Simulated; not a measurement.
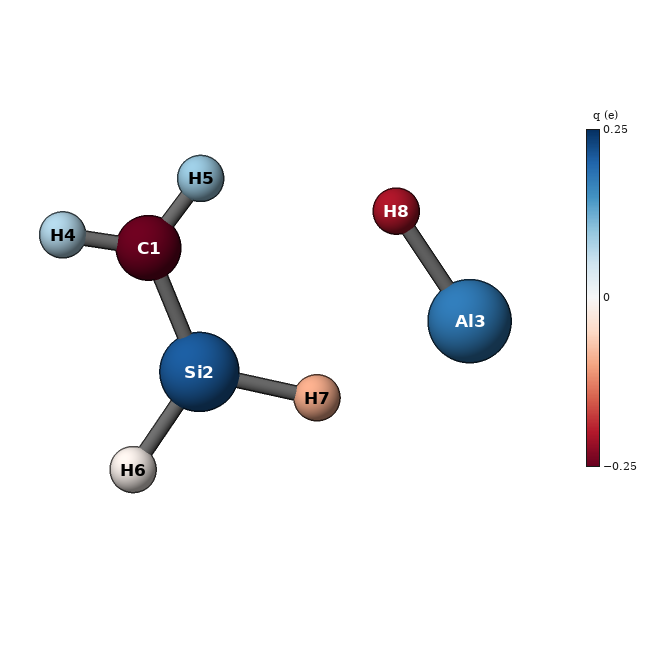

Atoms are coloured by their Mulliken charges. The computed structure is the end point of a PBE-D4/def2-SVP optimisation. No frequency run is at hand to confirm it as a minimum. Properties computed with RKS PBE-D4/def2-SVP.

**Which atom carries the highest charge (most positive or least negative)?**

Si2 (0.21 e).

**And the lowest?**

C1 (−0.25 e).

Give the Mulliken charges atom by atom.

```json
{"atom": "C1", "value (e)": "−0.25"}
{"atom": "Si2", "value (e)": "0.21"}
{"atom": "Al3", "value (e)": "0.18"}
{"atom": "H4", "value (e)": "0.08"}
{"atom": "H5", "value (e)": "0.09"}
{"atom": "H6", "value (e)": "−0.01"}
{"atom": "H7", "value (e)": "−0.09"}
{"atom": "H8", "value (e)": "−0.20"}
```

Mulliken values depend strongly on the basis set and can even reverse the polarity of a bond.

The run behind this (8 atoms in its input) took 14 s (wall time) on 2 threads of Arm Neoverse V2. The command was `dft run in.yaml --threads 2 --pin off --events-out ev --progress --plain --max-ram 4352MiB`. The host was shared, so the time is rough. The program was a development build.
